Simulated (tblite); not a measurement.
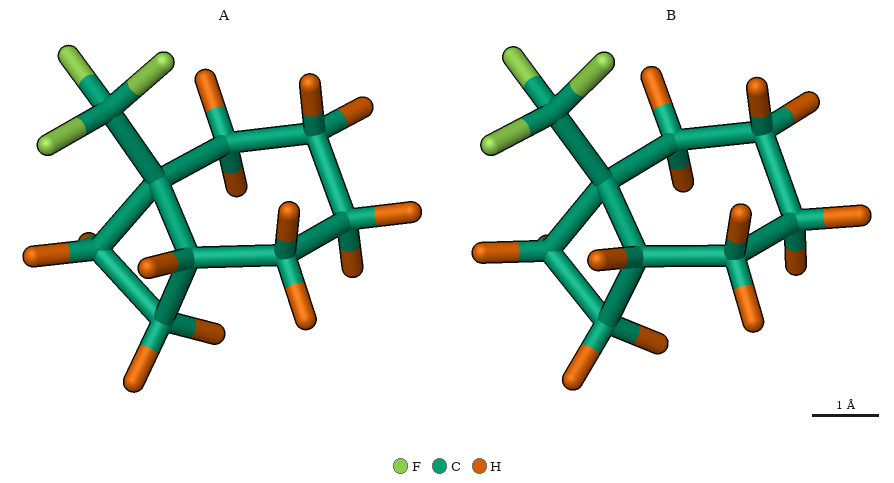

Two geometries of C$_{9}$H$_{13}$F$_{3}$, drawn at one scale. One is the start of a relaxation, the other its converged end. A stick model, seen face on.

Method: tblite, GFN2-xTB geometry optimisation, gas phase. 

> Which one is relaxed?

Structure B is the relaxed one. Over 49 geometry steps the energy falls by 3.57 kcal/mol. An H atom moves most after the best rigid fit: 0.22 Å. By element the largest moves are H 0.22 Å, C 0.13 Å, F 0.10 Å. Some distances before and after: C–C 1.569 → 1.544 Å, C–F 1.358 → 1.345 Å, C–C 1.506 → 1.518 Å, C–F 1.334 → 1.345 Å. Among the angles between lasting bonds that change: C–C–H 112.5° → 109.5°, C–C–H 111.3° → 108.5°, F–C–F 108.3° → 105.8°. Cost: 1 s on 2 threads of Intel(R) Xeon(R) Platinum 8259CL CPU @ 2.50GHz (shared host).
